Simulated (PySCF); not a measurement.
## O³⁺: atomic calculation

System: O³⁺, configuration 1s2 2s2 2p1, multiplicity 2.
Method: unrestricted LDA, dyall-av2z, non-relativistic, point nucleus (PySCF).

## Results in brief

| quantity | value |
| --- | --- |
| outcome | converged |
| total energy | −70.669196 hartree |
| kinetic energy | 70.424415 hartree |
| ⟨S²⟩ | 0.751 |
| ⟨L²⟩ | 2.00 |
| SCF iterations | 5 |
| hardware | 1 CPU thread, shared host |

## The input
```python
from pyscf import gto, scf, dft, mp, cc
import basis_set_exchange as bse
mol = gto.M(atom="O 0 0 0", charge=3, spin=1, symmetry="D2h",
            basis=gto.basis.parse(bse.get_basis("dyall-av2z", elements=["O"], fmt="nwchem")))
mf = dft.UKS(mol, xc="LDA,VWN")
mf.irrep_nelec = {'Ag': (2, 2), 'B2u': (1, 0)}
mf.kernel()
```

The script is an equivalent of what the driver set up; the driver started from orbitals of its own, so the log can be shorter than this script's would be, and it computed the properties (radii, ⟨L²⟩, response) afterwards. It held the occupations shell by shell, which the script's counts by irreducible representation don't always enforce.

## Output (extracts)
```
damping factor = 0
level_shift factor = 0
DIIS = <class 'pyscf.scf.diis.CDIIS'>
diis_start_cycle = 1
diis_space = 10
diis_damp = 0
SCF conv_tol = 1e-09
SCF conv_tol_grad = None
number electrons alpha = 3  beta = 2
XC functionals = LDA,VWN
    P. A. M. Dirac.,  Math. Proc. Cambridge Philos. Soc. 26, 376 (1930)
    F. Bloch.,  Z. Phys. 57, 545 (1929)
    S. H. Vosko, L. Wilk, and M. Nusair.,  Can. J. Phys. 58, 1200 (1980)
cycle= 1 E= -70.6691756300681  delta_E= -0.00603  |g|= 0.0261  |ddm|= 0.0379
cycle= 2 E= -70.6691958661706  delta_E= -2.02e-05  |g|= 0.00269  |ddm|= 0.00322
cycle= 3 E= -70.6691963569028  delta_E= -4.91e-07  |g|= 0.000163  |ddm|= 0.000654
cycle= 4 E= -70.6691963616109  delta_E= -4.71e-09  |g|= 5.71e-06  |ddm|= 7.04e-05
cycle= 5 E= -70.6691963616182  delta_E= -7.29e-12  |g|= 5.38e-08  |ddm|= 2.39e-06
converged SCF energy = -70.6691963616182  <S^2> = 0.75054516  2S+1 = 2.0005451
```

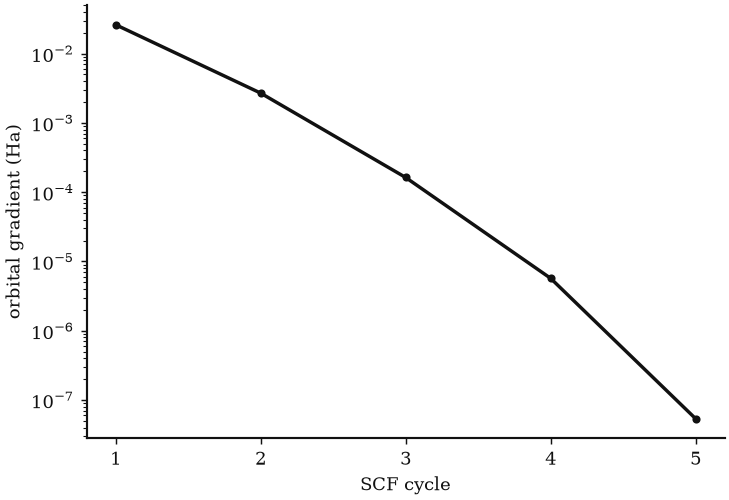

Figure 1. Convergence: orbital gradient against the SCF cycle. The residual falls at every step. It goes from 0.026 to 5.4×10⁻⁸ in 5 steps.

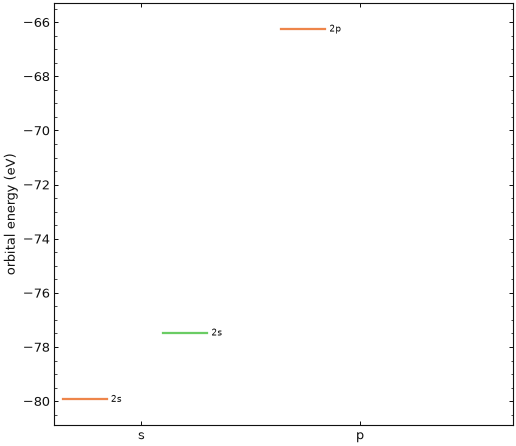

Figure 2. Orbital energies of the mean field, from the top down to −79.9 eV, by angular momentum, α spin at the left of each column and β at the right; ×n counts the orbitals under one label. The highest filled orbital is 2p α at −66.3 eV, the lowest empty one p α at −65.9 eV.
